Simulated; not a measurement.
## From PBE to G0W0: TeMoS (1T monolayer (Janus))

Wanted: the gap of TeMoS (1T monolayer (Janus)) with a many-body correction, and the time that it takes.

Main program and level: unnamed code; PBE, then G0W0 on it, plane waves, PAW.

## (1) Set-up

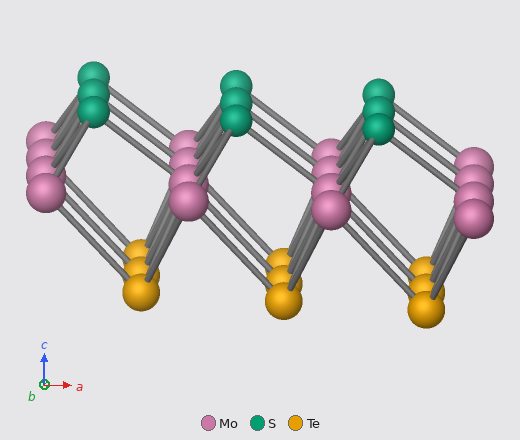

Start, viewed nearly edge on; molybdenum pink, sulfur teal, tellurium orange. 3×3×1 cells are drawn. Some periodic images of atoms are drawn too.

The cell holds 3 atoms: 1 Mo, 1 S and 1 Te. Its edges and angles: a = 3.321 Å, b = 3.321 Å, c = 30.200 Å, α = 90.0°, β = 90.0°, γ = 120.0°. Vacuum lies along c.

The structure was relaxed with PBE. The runs that relaxed it are not among those shown. Spin-orbit coupling is left out unless a step names it. The Coulomb interaction is cut off across the vacuum.

## (2) Bands along the symmetry lines

Levels along a band path and on the mesh show where this functional puts the band edges.

This step: DFT, PBE, plane waves, PAW; PAW set soft_1.

input.yaml reads:

```yaml
crystal:
  lattice:
    - [3.3210968775, 0.0, 0.0]
    - [-1.6605484387, 2.8761542643, 0.0]
    - [0.0, 0.0, 30.2]
  atoms:
    - { symbol: Mo, position: [0.0, 0.0, 0.5091389458] }
    - { symbol: S, position: [0.3333333333, 0.6666666667, 0.557704859] }
    - { symbol: Te, position: [0.6666666667, 0.3333333333, 0.442295141] }
  periodic: [true, true, false]
kpoints:
  mp_grid: { grid: [6, 6, 1] }
  band_path:
    path:
      - [0, 0, 0]
      - [0.5, 0, 0]
      - [0.3333333333333, 0.3333333333333, 0]
      - [0, 0, 0]
    npoints: 10
hamiltonian:
  xc: pbe
  pseudopotentials: { kind: paw, paw: { folder: soft_1 } }
scf:
  occupations: { method: fermi_dirac, width: 0.02 }
  n_extra_bands: 5
output:
  eigenvalues: true
  write_density: true
  write_potential: true
  elf: true
  volumetric_format: npy
```

Started as:

```sh
$ dft run input.yaml --threads 4 --pin off --max-ram 17510MiB --backend cpu --events-out ev --progress --plain --runs-dir out
```

Numbers of over 12 decimals in the logs are rounded to 6 here.

The program printed:

```text
scf.n_extra_bands = 5 over 18 filled bands (N_el = 36.0): the run solves 23 bands
Engine: dft, aarch64-unknown-linux-gnu
Pseudopotentials: kind: paw
Pseudopotential: Mo, paw, valence charge 14, recommended cutoff 420 eV (normal), soft_1/Mo.paw
Pseudopotential: S, paw, valence charge 6, recommended cutoff 420 eV (normal), soft_1/S.paw
Pseudopotential: Te, paw, valence charge 16, recommended cutoff 420 eV (normal), soft_1/Te.paw
Functional definition: PBE
  parameter kappa = 0.804
  parameter beta = 0.066725
  exchange = pbe_x(kappa = kappa, mu = beta*pi^2/3)
  correlation = pbe_c(beta = beta)
Crystal: 3 atoms, lattice volume = 288.470 Å³
Basis set: ecut = 420 eV, 5741 PW (Γ)
Bands: 23, of which v1, the nominal top of the filled ones, is band 18 counted from 1 (17 counted from 0)
Symmetry: 6 space group operations
Space group: P3m1 (ITA 156), of the structure as read, at distance tolerance 6.6e-5 Å
k-points: 7 of 36 (time reversal used)
Non-local potential: Mo, projectors of the file, l = 0: 3, l = 1: 2, l = 2: 2, l = 3: 1
Non-local potential: S, projectors of the file, l = 0: 2, l = 1: 2, l = 2: 1
Non-local potential: Te, projectors of the file, l = 0: 2, l = 1: 2, l = 2: 2, l = 3: 1
PAW form: soft (Blöchl's): semilocal exchange-correlation on the pseudo side does not see the compensation charge
PAW one-centre angular grid: Mo, 590 points (default); XC on 64 Gauss nodes
PAW one-centre angular grid: S, 110 points (default); XC on 64 Gauss nodes
PAW one-centre angular grid: Te, 590 points (default); XC on 64 Gauss nodes
Initial density: superposition of atomic densities (neutral atoms: chi_scale 0, normalization atom)
Initial wavefunctions: pseudopotential atomic-orbital guess
Functional: x = pbe(κ = 0.804, μ = 0.219515), c = pbe(β = 0.066725)
SCF iter   1: F=—  HF=-12840.384529 eV  |F-HF|=—  |Δ(HF+E_count)|=         —  Δρ=3.11e-2  dr2=5.70e0  ethr=3.10e-3  ⟨swp⟩=17.6  Hψ=1542  notcnv=0
preconditioner: auto → Resta (q_TF=auto, 1.929 Å⁻¹)  ε∞=2.2  [insulator: Δε(μ)=0.283 eV  Ē_g=8.483 eV  σ=0.020 eV  W_gap=1.00  n_scr=18 (ndim 8)  ℏωp=9.3 eV  f_vac=0.746  D(μ)=0.02/eV (n_scr^D=0)  ε∞_Penn≈2.2  vacuum switching on, ρ_ref=5.2e-3 e/Å³]
SCF iter   2: F=—  HF=-12840.272165 eV  |F-HF|=—  |Δ(HF+E_count)|=   1.12e-1  Δρ=2.58e-2  dr2=1.31e1  ethr=3.10e-3  ⟨swp⟩=5.0  Hψ=522  notcnv=0  defer=1  recentre
preconditioner: auto → LDOS  [insulator: Δε(μ)=0.298 eV  Ē_g=7.526 eV  σ=0.020 eV  W_gap=0.65  n_scr=18 (ndim 8)  ℏωp=9.3 eV  f_vac=0.748  D(μ)=2.29/eV (n_scr^D=10)  ε∞_Penn≈2.5  β→1.0]
SCF iter   3: F=—  HF=-12839.448079 eV  |F-HF|=—  |Δ(HF+E_count)|=   8.24e-1  Δρ=1.51e-2  dr2=1.21e0  ethr=3.10e-3  ⟨swp⟩=5.1  Hψ=446  notcnv=0  defer=1
SCF iter   4: F=—  HF=-12839.237670 eV  |F-HF|=—  |Δ(HF+E_count)|=   2.10e-1  Δρ=1.86e-3  dr2=3.70e-2  ethr=3.10e-3  ⟨swp⟩=3.1  Hψ=312  notcnv=0  defer=2
SCF iter   5: F=—  HF=-12839.234098 eV  |F-HF|=—  |Δ(HF+E_count)|=   3.57e-3  Δρ=6.51e-4  dr2=4.57e-3  ethr=1.03e-4  ⟨swp⟩=4.7  Hψ=390  notcnv=0  defer=2
SCF iter   6: F=—  HF=-12839.234062 eV  |F-HF|=—  |Δ(HF+E_count)|=   3.56e-5  Δρ=2.49e-4  dr2=1.63e-4  ethr=1.27e-5  ⟨swp⟩=3.1  Hψ=300  notcnv=0  defer=2
SCF iter   7: F=—  HF=-12839.234116 eV  |F-HF|=—  |Δ(HF+E_count)|=   5.37e-5  Δρ=8.61e-5  dr2=4.62e-5  ethr=4.53e-7  ⟨swp⟩=3.4  Hψ=384  notcnv=0  defer=2
SCF iter   8: F=—  HF=-12839.234103 eV  |F-HF|=—  |Δ(HF+E_count)|=   1.28e-5  Δρ=1.76e-5  dr2=2.50e-6  ethr=1.28e-7  ⟨swp⟩=2.9  Hψ=221  notcnv=0  defer=2
SCF iter   9: F=—  HF=-12839.234103 eV  |F-HF|=—  |Δ(HF+E_count)|=   1.39e-7  Δρ=1.06e-5  dr2=3.92e-7  ethr=6.95e-9  ⟨swp⟩=3.7  Hψ=352  notcnv=0  defer=2
SCF iter  10: F=-12839.234103 eV  HF=-12839.234103 eV  |F-HF|=5.89e-8  |Δ(HF+E_count)|=   2.67e-8  Δρ=3.09e-6  dr2=6.78e-8  ethr=2.78e-10  ⟨swp⟩=9.6  Hψ=610  notcnv=0
SCF 1 converged in 10 iterations: F = -12839.234103 eV  dr2 = 6.78e-8
  greatest PAW one-centre occupation: 0.999 electrons in one spin orbital (limit 2), on the Mo atom at site 0 (counted from 0), in its partial waves of l = 0
NSCF: frozen V_eff on 31 k-points
WARN: The output density's exchange-correlation potential varies sharply where the density is thin. Do not read a vacuum level from v_tot or v_xc, or from such a field of the output density. On a cell that repeats whose density bears no net charge and no dipole along the vacuum's axis use v_es (v_loc + v_h of the components); under efield.dipole_correction with no amplitude use v_es + v_field, which holds any externa [...]
SCF converged after 10 iterations
Free energy (F): -12839.234103 eV
Harris-Foulkes:  -12839.234103 eV  (|F-HF|=5.89e-8)
Internal energy: -12839.234102 eV  (E = F + TS)
E sigma→0 (E₀):  -12839.234103 eV
Entropy (-TS):   -0.000001 eV (-0.000 meV/atom)
Fermi energy:    -4.563187 eV
--- Per-component energies (eV) ---
  E_band       = -973.140840
  E_kinetic    = 699.433600
  E_local      = -75242.612937  (includes V_loc(G=0)·N_el)
  E_nonlocal   = 249.492852
  E_hartree    = 37144.743060
  E_xc         = -387.064689
  E_vxc        = -403.669078  (∫ρ·V_xc dr)
  E_paw        = -8491.707447  (= ΣΔE_a)
  E_vpaw       = -565.239726  (= ΣTr[D̂ρ^β])
  E_aug_tail   = 0.000132  (compensation charges beyond the density's cutoff)
  E_ewald      = 33188.481328
  E_smearing   = -0.000001  (= −TS)
  E_closure    = -0.000000  (closes the sum)
  Σ components = -12839.234103   (vs F -12839.234103, Δ=0.00e0)
--- Band table (eV; the first three rows and the last of 7) ---
  k-point 0: bands = [... 14 lower, -8.0068, -5.3325, -5.3325, -5.1394, -3.4349, -3.4349, -1.4284, -0.8899, ... 1 higher]
  k-point 1: bands = [... 14 lower, -7.3997, -6.5651, -5.6591, -5.3111, -3.9332, -3.2484, -2.2728, -1.3315, ... 1 higher]
  k-point 2: bands = [... 14 lower, -8.0171, -7.5090, -6.0032, -5.5570, -4.1063, -3.5285, -1.7540, -1.4536, ... 1 higher]
  k-point 6: bands = [... 14 lower, -8.3686, -8.1113, -7.9172, -4.7811, -4.1631, -3.9355, -1.8022, -1.4507, ... 1 higher]
```

Wall time 4.2 s (4 threads of Arm Neoverse V1, shared host); peak memory 0.53 GiB; 16 s of CPU time.

Numbers from this step:

```yaml
filled_bands: 18
gap: 0.2741 eV
valence_top_at: K
conduction_bottom_at: k = (0.267, 0.267, 0.000)
least_direct_gap: 0.4300 eV
cell_height: 30.2 Å
thickness_between_outer_atoms: 3.485 Å
ionisation_potential_top_face: 5.439 eV
electron_affinity_top_face: 5.165 eV
```

Over mesh and path the gap is 0.274 eV, from k = (0.333, 0.333, 0.000) to k = (0.267, 0.267, 0.000). The least direct gap found is 0.430 eV, at k = (0.267, 0.267, 0.000). The program's warnings for this run: xc potential rough in thin density.

Electronic bands along the path, in eV, zero at the top of the highest nominally filled band:

| point | band 15 | band 16 | band 17 | band 18 | band 19 | band 20 | band 21 | band 22 |
| --- | --- | --- | --- | --- | --- | --- | --- | --- |
| Γ | -3.23 | -0.55 | -0.55 | -0.36 | 1.35 | 1.35 | 3.35 | 3.89 |
| M | -3.40 | -2.70 | -1.39 | -0.58 | 1.21 | 1.34 | 3.19 | 3.31 |
| K | -3.59 | -3.33 | -3.14 | 0.00 | 0.62 | 0.85 | 2.98 | 3.33 |
| Γ | -3.23 | -0.55 | -0.55 | -0.36 | 1.35 | 1.35 | 3.35 | 3.89 |

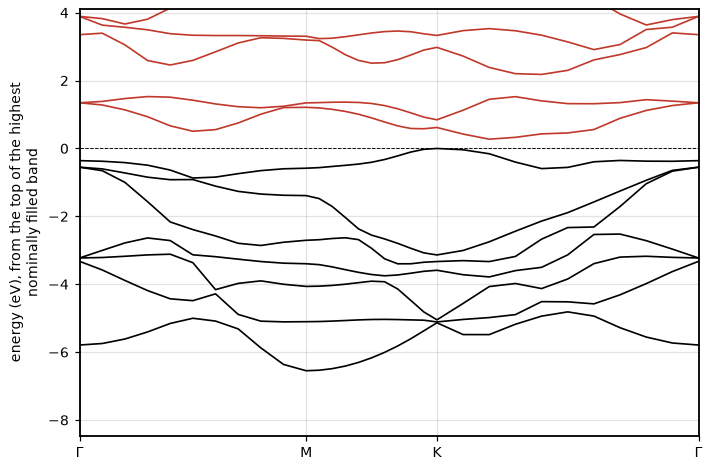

Electronic bands along the path; lines of filled and empty bands in two colours.

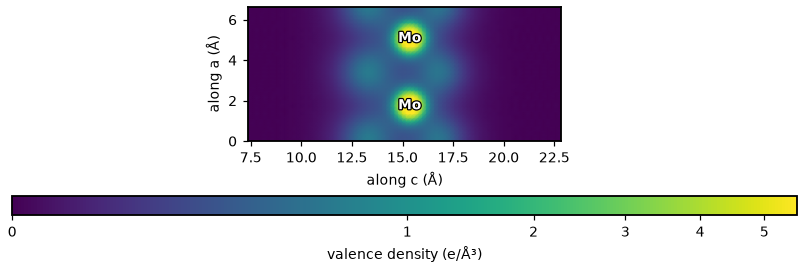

Valence density in the ca plane at fractional y = 0.000, with atoms of Mo within 0.2 Å of it. It is the smooth field of the valence electrons, not physical close to the nuclei. The map starts off the cell's origin, so that atoms lie inside it. The colour scale is stretched toward low values. The far vacuum is left out of the map.

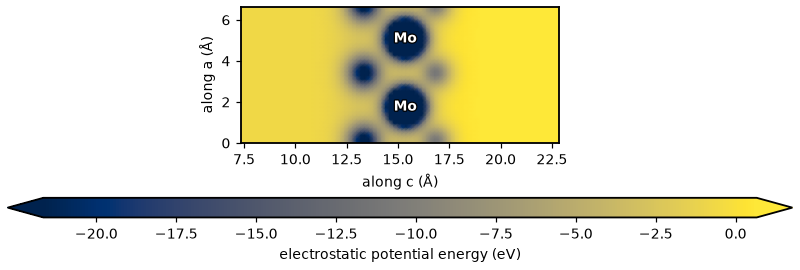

Electrostatic potential energy in the ca plane at fractional y = 0.000, with atoms of Mo within 0.2 Å of it. With pseudopotentials it is smooth inside the atoms' cores, unlike the true potential. The map starts off the cell's origin, so that atoms lie inside it. The far vacuum is left out of the map.

## (3) One-shot GW

G0W0 replaces the xc potential by a self-energy built once from the orbitals of the start. Levels are corrected in the window of bands that the input names, at points of the mesh.

This step: G0W0 on PBE, plane waves, PAW; PAW set soft_1.

input.yaml, the sections that differ from step 2:

```yaml
kpoints:
  mp_grid: { grid: [6, 6, 1] }
scf:
  occupations: { method: fixed }
  convergence: { dr2_threshold: 1.0e-10 }
gw:
  n_empty_bands: 559
  ecut_chi: 90.0
  qp_bands: [v2, c2]
  qp_kpoints: band_edges
  screening: { model: contour_deformation }
# crystal, hamiltonian: as in step 2
# output: removed
```

The program printed:

```text
[...]
Crystal: 3 atoms, lattice volume = 288.470 Å³
Basis set: ecut = 420 eV, 5741 PW (Γ)
Bands: 22, of which v1, the nominal top of the filled ones, is band 18 counted from 1 (17 counted from 0)
Symmetry: 6 space group operations
[...]
k-points: 7 of 36 (time reversal used)
[...]
SCF iter   1: F=—  HF=-12840.383894 eV  |F-HF|=—  |Δ(HF+E_count)|=         —  Δρ=3.11e-2  dr2=5.69e0  ethr=3.10e-3  ⟨swp⟩=7.6  Hψ=932  notcnv=0  defer=14
[...]
SCF iter  16: F=-12839.234103 eV  HF=-12839.234103 eV  |F-HF|=2.91e-11  |Δ(HF+E_count)|=  3.64e-12  Δρ=3.84e-8  dr2=2.45e-11  ethr=1.00e-12  ⟨swp⟩=2.3  Hψ=382  notcnv=0
SCF 1 converged in 16 iterations: F = -12839.234103 eV  dr2 = 2.45e-11
[...]
NSCF: frozen V_eff on 7 k-points
G₀W₀ screening: q 1/7
[... further progress lines ...]
SCF converged after 16 iterations
Free energy (F): -12839.234103 eV
[...]
Internal energy: -12839.234103 eV  (E = F + TS)
E sigma→0 (E₀):  -12839.234103 eV
Fermi energy:    -4.780925 eV
[...]
--- Band table (eV; the first three rows and the last of 7) ---
  k-point 0: bands = [... 14 lower, -8.0067, -5.3323, -5.3323, -5.1393, -3.4348, -3.4348, -1.4283, -0.8898]
  k-point 1: bands = [... 14 lower, -7.3996, -6.5650, -5.6590, -5.3111, -3.9330, -3.2483, -2.2728, -1.3314]
  k-point 2: bands = [... 14 lower, -8.0170, -7.5089, -6.0031, -5.5569, -4.1062, -3.5284, -1.7539, -1.4535]
  k-point 6: bands = [... 14 lower, -8.3686, -8.1113, -7.9170, -4.7809, -4.1629, -3.9354, -1.8021, -1.4506]
--- G₀W₀: contour deformation, 8 samples at zero and on the imaginary axis and 2 off it, 36 q-points, 559 empty bands' worth ---
  eigenvalues of the whole cell's RPA ε∞ on this k-mesh (on a slab, of 1 + 4πα/V) = 1.1874, 11.5633, 11.5633; static W/v taken at q = 0 is 0.288692
  gw.qp_kpoints: band_edges: 7 of 7 stored k-points solved, in 1 pass; an edge of the gap read off the rows below is read off those points alone
  `?` marks the rows in doubt; gw_qp.tsv's column doubts and the gw_qp event give each row's grounds
    ik  band        ε_KS         Σx   Σc(E_QP)       V_xc       Z   E_QP_lin       E_QP  E_QP is
     0    17     -5.3323   -20.0360     0.5194   -19.7422  0.6169    -5.1112    -5.1067  root
     0    18     -5.1393   -17.5367     0.5409   -17.0242  0.6310    -5.1109    -5.1108  root
     0    19     -3.4348   -13.6771    -3.0812   -16.9369  0.6449    -3.2525    -3.2562  root
     0    20     -3.4348   -13.6771    -3.0812   -16.9369  0.6449    -3.2525    -3.2562  root
     1    17     -5.6590   -19.1731     0.6897   -18.6374  0.6107    -5.5083    -5.5049  root
     1    18     -5.3111   -18.4921     0.7600   -17.8012  0.6248    -5.2425    -5.2420  root
     1    19     -3.9330   -13.6420    -3.1450   -16.9724  0.6372    -3.7429    -3.7476  root
     1    20     -3.2483   -14.1736    -3.4637   -17.8326  0.6233    -3.0492    -3.0531  root
     2    17     -6.0031   -18.4644     1.3819   -17.1462  0.5960    -5.9400    -5.9394  root ?
     2    18     -5.5569   -17.7622     0.7211   -17.0392  0.6379    -5.5588    -5.5587  root
     2    19     -4.1062   -14.1963    -3.7879   -18.2928  0.6288    -3.7824    -3.7976  root
     2    20     -3.5284   -15.2153    -3.9860   -19.4958  0.6121    -3.2227    -3.2339  root
     3    17     -6.1691   -18.5023     1.6330   -16.9127  0.6026    -6.1257    -6.1256  root
     3    18     -5.3623   -16.5799     0.9657   -15.4668  0.6552    -5.5121    -5.5096  root
     3    19     -3.5683   -16.6804    -4.7261   -21.8174  0.5823    -3.1281    -3.1574  root ?
     3    20     -3.4378   -14.3684    -4.5844   -19.2561  0.5928    -3.1242    -3.1344  root ?
     4    17     -6.6708   -17.4831     1.5956   -15.7680  0.6641    -6.7926    -6.7903  root
     4    18     -5.3382   -18.1090     0.3860   -17.8182  0.6251    -5.2439    -5.2430  root
     4    19     -4.3231   -14.7729    -3.1187   -18.1678  0.6349    -4.0375    -4.0470  root
     4    20     -3.4600   -14.3103    -4.0355   -18.5941  0.5898    -3.2090    -3.2116  root ?
     5    17     -7.3350   -17.5254     2.3403   -14.9627  0.6378    -7.5628    -7.5574  root
     5    18     -5.1749   -17.3248     0.2133   -17.1582  0.6353    -5.1285    -5.1283  root
     5    19     -4.2012   -14.9505    -3.3530   -18.6072  0.6279    -3.8841    -3.8976  root
     5    20     -3.2858   -15.9790    -4.9109   -21.2497  0.5661    -2.9194    -2.9260  root ?
     6    17     -7.9170   -17.7131     2.1021   -15.4539  0.6344    -8.0751    -8.0742  root
     6    18     -4.7809   -16.7565    -0.7251   -17.6074  0.6353    -4.6562    -4.6551  root
     6    19     -4.1629   -15.7322    -2.9558   -18.9862  0.6278    -3.8525    -3.8648  root
     6    20     -3.9354   -15.4997    -4.1611   -20.0323  0.6111    -3.5421    -3.5639  root
```

The job ended after 7.6 min (4 threads; peak memory 5.7 GiB).

Numbers from this step:

* bands summed: 577
* plane waves in the screening matrix: 593
* q-points in the mesh: 36
* G0W0 gap over the corrected points: 0.6081 eV
* k of the valence top: 0.3333, 0.3333, 0
* k of the conduction bottom: 0.1667, 0.1667, 0
* starting gap on the mesh: 0.4578 eV
* Z at the valence top: 0.6353
* Z at the conduction bottom: 0.6349
* least direct G0W0 gap over the corrected points: 0.7903 eV

Over all 7 irreducible mesh points the G0W0 gap is 0.608 eV, from k = (0.333, 0.333, 0.000) to k = (0.167, 0.167, 0.000). The PBE gap of this run on the mesh is 0.458 eV. The two states that bound the G0W0 gap lie that far apart at the start, so the correction of the gap is 0.608 − 0.458 = +0.150 eV. The start of this run differs from the step before in occupations. The program marks 5 of the 28 corrected levels as in doubt (Z under floor), neither edge state among them.

Labels follow the order of the start: v1 is the top filled band, c1 the lowest empty one; levels that stay degenerate share a row, the window can cut a multiplet, doubted levels are not marked in this list, bands outside the window were not corrected, and the list may be a part of the corrected levels. The levels before and after the correction (eV, zero at the valence-band top of each column):

```csv
,conduction bottom,valence top
Kohn-Sham,0.46,0.00
G0W0,0.61,0.00
```

```csv
,level,occupation,energy (eV)
Kohn-Sham,(0.167 0.167 0) v2,2,-1.890
Kohn-Sham,(0.167 0.167 0) v1,2,-0.557
Kohn-Sham,(0.167 0.167 0) c1,0,0.458
Kohn-Sham,(0.167 0.167 0) c2,0,1.321
Kohn-Sham,(0.333 0.333 0) v2,2,-3.136
Kohn-Sham,(0.333 0.333 0) v1,2,0.000
Kohn-Sham,(0.333 0.333 0) c1,0,0.618
Kohn-Sham,(0.333 0.333 0) c2,0,0.846
G0W0,(0.167 0.167 0) v2,2,-2.135
G0W0,(0.167 0.167 0) v1,2,-0.588
G0W0,(0.167 0.167 0) c1,0,0.608
G0W0,(0.167 0.167 0) c2,0,1.443
G0W0,(0.333 0.333 0) v2,2,-3.419
G0W0,(0.333 0.333 0) v1,2,0.000
G0W0,(0.333 0.333 0) c1,0,0.790
G0W0,(0.333 0.333 0) c2,0,1.091
```

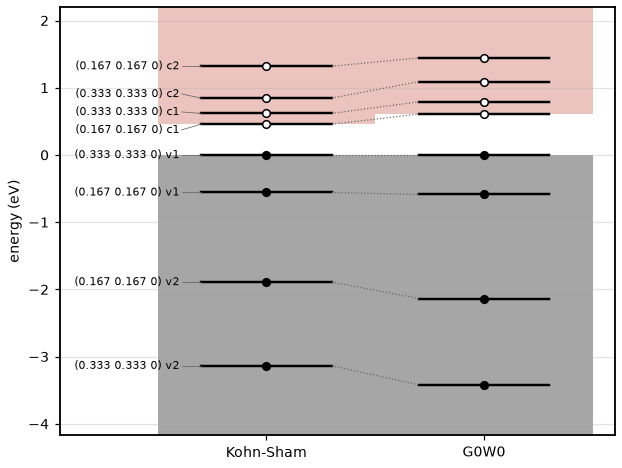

Levels before and after the correction. Shaded: valence and conduction bands. Filled marks are occupied levels, open marks empty ones.

The parts of the quasiparticle energy for the two states that bound the G0W0 gap, in eV on the run's own scale (QP = start + Σx + Σc − Vxc, with Σc at the quasiparticle energy):

| edge | k | band | start | Σx | Σc | Vxc | Z | QP |
| --- | --- | --- | --- | --- | --- | --- | --- | --- |
| valence top | (0.333, 0.333, 0.000) | 18 | −4.781 | −16.756 | −0.725 | −17.607 | 0.635 | −4.655 |
| conduction bottom | (0.167, 0.167, 0.000) | 19 | −4.323 | −14.773 | −3.119 | −18.168 | 0.635 | −4.047 |

[end of part 1 of 2]

[Paths, hosts, dates, memory and timing lines, banners, echoed tables and standing remarks are left out of the program output.]

[Logs are printed without paths, hosts, clocks, repeated set-up lines and the standing remarks that a program may print on its own settings, such as how far it seeks lower states.]

[Runs of the session that timed out or met a known fault of the program may be left out.]

[Cells called generated may have been cut or substituted from an entry of the Crystallography Open Database or the Materials Project.]

[Hosts, paths, dates, database ids (printed as entryN), source tags and the programs' standing remarks are cut or masked in the printed files.]
